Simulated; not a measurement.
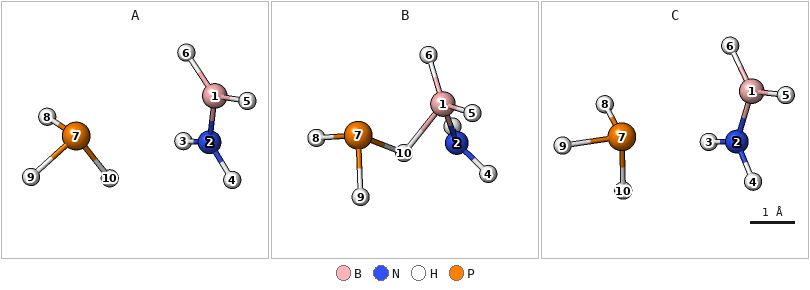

3 geometries from a converged minimum-energy path of BPNH7, made up at the start of BNH₄ and PH3, shuffled. A ball-and-stick model, seen at a tilt.

Level of theory: RKS revPBE-D4/6-31G*. Set-up: 5 movable images; climbing image; force threshold 0.03 eV/Å; iteration limit 60; starting path through a guess of the saddle point.

Question: Which frame is the transition state?

Answer: B. In order along the path, whose images run from 0 to 6: C (image 0, 0.0 kcal/mol), A (image 1, +0.6 kcal/mol), B (image 4, +34.6 kcal/mol). Breaking: P7–H10 (1.44 → 1.71 at the top → 3.11 Å). Forming: B1–P7 (3.53 → 2.23 at the top → 1.98 Å), N2–H10 (3.24 → 1.44 at the top → 1.03 Å).

Limits of the set-up: the start holds two separate molecules, 3.2 Å apart at their closest, whose relative position is a soft coordinate.

Wall time of the runs: revPBE-D4/6-31G* vibrational analysis, 74 s; revPBE-D4/6-31G* path search (10 atoms), 4.6 min. They ran on one thread of Arm Neoverse V1. The times give a sense of scale, and aren't a controlled comparison. The hosts were shared, and the program was a development build.
